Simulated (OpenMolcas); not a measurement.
# B3P86/def2-SVPD run of H4N2 (hydrazine)

What is the vertical ionisation energy of H4N2 (hydrazine) at B3P86/def2-SVPD? 

The calculation is run with OpenMolcas 26.06.

### Step 1. The molecule

H4N2 has 6 atoms, charge 0, and is taken as a singlet. As SMILES, `NN`. Geometry: relaxed at PBE0-D4/def2-TZVP.

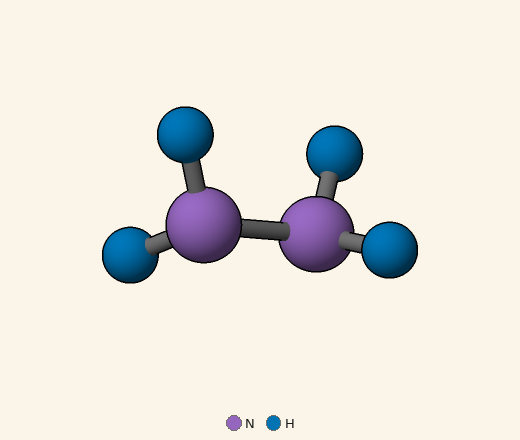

Viewed from a chosen angle; nitrogen purple, hydrogen blue.

### Step 2. The energy at B3P86/def2-SVPD

job.input reads:

```
&GATEWAY
  BASLIB=$CurrDir
  COORD
  6
  bohr
  N     -0.25530200    -1.32602082     0.37019735
  N      0.84527450     1.10322211     0.16988638
  H     -2.03372326    -1.39386199    -0.34109557
  H      0.82902285    -2.55528767    -0.60981462
  H      0.19634254     2.08758045    -1.34113863
  H      0.41857434     2.08417894     1.75196509
  BASIS=def2-SVPD
  GROUP=NoSym

&SEWARD

&SCF
  KSDFT=HYB_GGA_XC_B3P86
  PRORBITALS=1 1
```

The basis set def2-SVPD is read from a file made from the Basis Set Exchange's data (not shown).

Command:

```bash
$ export MOLCAS_MEM=1860
$ pymolcas job.input > job.log
```

The log of the run (excerpt; [...] marks lines left out):

```text
--- Start Module: gateway ---
[...]
--- Stop Module: gateway /rc=_RC_ALL_IS_WELL_ ---
--- Start Module: seward ---
[...]
      Basis functions           72
--- Stop Module: seward /rc=_RC_ALL_IS_WELL_ ---
[...]
--- Start Module: scf ---
[...]
       Convergence after  10 Iterations
[...]
::    Total KS-DFT energy                            -111.8367461592
[...]
      Total spin, S                                     0.0000000000
[...]
      Total electronic charge=   18.000000
      Total            charge=   -0.000000
[...]
      Dipole Moment (debye):
      Origin of the operator (angstrom)=    0.1266   -0.0478    0.1159
                   X= -1.3595E+00               Y=  5.1333E-01               Z= -1.2447E+00           Total=  1.9134E+00
      Quadrupole Moment (debye*angstrom):
[...]
--- Stop Module: scf /rc=_RC_ALL_IS_WELL_ ---
[...]
```

It took 6.3 s on 1 thread of Arm Neoverse V2, shared host; peak memory 0.42 GiB.

### Step 3. The doublet cation

job.inp reads:

```
&gateway
baslib
$CurrDir
coord
6
bohr
N     -0.25530200    -1.32602082     0.37019735
N      0.84527450     1.10322211     0.16988638
H     -2.03372326    -1.39386199    -0.34109557
H      0.82902285    -2.55528767    -0.60981462
H      0.19634254     2.08758045    -1.34113863
H      0.41857434     2.08417894     1.75196509
basis
def2-SVPD
group
NoSym
&seward
&scf
uhf
charge
1
spin
2
ksdft
HYB_GGA_XC_B3P86
prorbitals
1 1
```

The basis set def2-SVPD is read from a file made from the Basis Set Exchange's data (not shown).

Command:

```bash
$ export MOLCAS_MEM=1860
$ pymolcas job.inp > job.log
```

The log of the run (excerpt; [...] marks lines left out):

```text
--- Start Module: gateway ---
[...]
--- Stop Module: gateway /rc=_RC_ALL_IS_WELL_ ---
--- Start Module: seward ---
[...]
      Basis functions           72
--- Stop Module: seward /rc=_RC_ALL_IS_WELL_ ---
[...]
--- Start Module: scf ---
[...]
       Convergence after  16 Iterations
[...]
::    Total KS-DFT energy                            -111.4616681157
[...]
      Total spin, S                                     0.5022216363
[...]
      Total electronic charge=   17.000000
      Total            charge=    1.000000
[...]
      Dipole Moment (debye):
      Origin of the operator (angstrom)=    0.1266   -0.0478    0.1159
                   X= -1.3140E+00               Y=  4.9646E-01               Z= -1.2032E+00           Total=  1.8496E+00
      Center of Charge (angstrom)
[...]
--- Stop Module: scf /rc=_RC_ALL_IS_WELL_ ---
[...]
```

Wall time 11 s (1 thread of Arm Neoverse V2, shared host); peak memory 0.42 GiB.

### Step 4. Summary of results

At B3P86/def2-SVPD:

```
                                          quantity          value
                        singlet H4N2: total energy  -111.83675 Eh
                       singlet H4N2: dipole moment         1.91 D
                         singlet H4N2: HOMO energy       -7.16 eV
                         singlet H4N2: LUMO energy        0.77 eV
                       singlet H4N2: HOMO–LUMO gap        7.93 eV
                      doublet cation: total energy  -111.46167 Eh
doublet cation: HOMO energy (highest over α and β)      -15.34 eV
 doublet cation: LUMO energy (lowest over α and β)      -13.31 eV
                              doublet cation: ⟨S²⟩          0.754
vertical ionisation energy (to the doublet cation)      10.206 eV
```

The vertical ionisation energy comes to 10.21 eV (985 kJ/mol). −ε(HOMO) before ionisation, 7.16 eV, is 3.05 eV below this ionisation energy.
